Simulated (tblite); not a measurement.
# Energy and gradient calculation, with input and output: CHS (charge −1)

System: CHS, charge −1.
Method: GFN1-xTB, R-SCC (tblite 0.8.0).

The geometry is that of the parent species in another charge or spin state. The geometry comes from this level: GFN2-xTB.

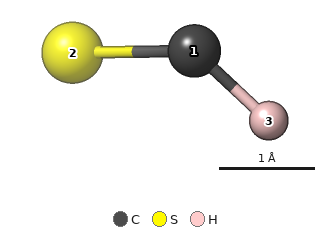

Figure 1. The structure as given in the input (ball-and-stick view, seen at a tilt; atoms are numbered from 1 in the order of the input). Bond lengths as drawn: C–H 1.08 Å and C–S 1.56 Å.

### Results in brief

| quantity | value |
| --- | --- |
| outcome | converged |
| total energy | −6.383631 hartree |
| largest force | 5.544 eV/Å |
| hardware | 1 thread of AMD EPYC (Zen 3), 176 GiB of memory available, shared host |
| wall time | 0.81 s |
| peak memory | 0.11 GiB |

Settings chosen away from the usual ones: etemp; guess.

### Input (job.py)
```python
"""GFN1-xTB energy and gradient with ASE"""
import json
import numpy as np
from ase.io import read
from tblite.ase import TBLite
from ase.units import Debye

atoms = read("geom.xyz")
start = atoms.get_positions()

atoms.calc = TBLite(
    method="GFN1-xTB",
    charge=-1,
    multiplicity=1,
    guess="eeqbc",
    electronic_temperature=50,
)
print(f"Potential energy: {atoms.get_potential_energy():.6f} eV")
print(f"Dipole: {np.linalg.norm(atoms.get_dipole_moment()) / Debye:.4f} D")
print("Charges:", np.round(atoms.get_charges(), 4))
print("Forces (eV/angstrom):")
for a, F in zip(atoms, atoms.get_forces()):
    print(f"{a.symbol:<2} {F[0]:11.6f} {F[1]:11.6f} {F[2]:11.6f}")
json.dump(dict(energy=atoms.get_potential_energy(), forces=atoms.get_forces().tolist(), dipole=atoms.get_dipole_moment().tolist(), charges=atoms.get_charges().tolist(),
               symbols=atoms.get_chemical_symbols(), start=start.tolist(), final=atoms.positions.tolist()), open("results.json", "w"))
```

### File geom.xyz
```
3

C     -0.162530     0.369280    -0.045900
S      1.131220    -0.233320     0.594460
H     -0.968690    -0.135960    -0.548560
```

Run as:
```bash
python job.py
```

### The program's output
```
------------------------------------------------------------
  cycle        total energy    energy error   density error
------------------------------------------------------------
      1     -6.382634219064  -6.4419192E+00   5.3213025E-01
      2     -6.383505331903  -8.7111284E-04   3.1266280E-01
      3     -6.383598648478  -9.3316574E-05   2.3829886E-02
      4     -6.383625294675  -2.6646197E-05   8.0942613E-03
      5     -6.383630952660  -5.6579851E-06   6.4661916E-05
      6     -6.383630954673  -2.0128352E-09   6.7217174E-05
      7     -6.383630954710  -3.6321168E-11   3.0375107E-06
------------------------------------------------------------

 total:                                   0.001 sec
Potential energy: -173.707446 eV
Dipole: 3.0309 D
Charges: [-0.4036 -0.4829 -0.1135]
Forces (eV/angstrom):
C    -3.364165    4.192147   -1.356223
S     3.887458   -2.599033    1.831385
H    -0.523293   -1.593114   -0.475162
```

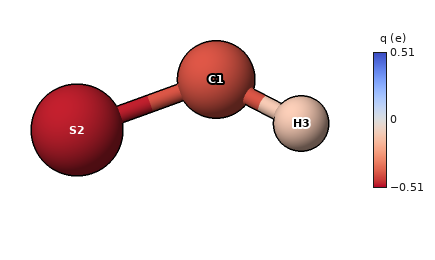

Figure 2. Mulliken charges, as the colour of each atom (ball-and-stick view, seen at a tilt; atoms are numbered from 1 in the order of the input). By element: C −0.40, S −0.48 and H −0.11 e.
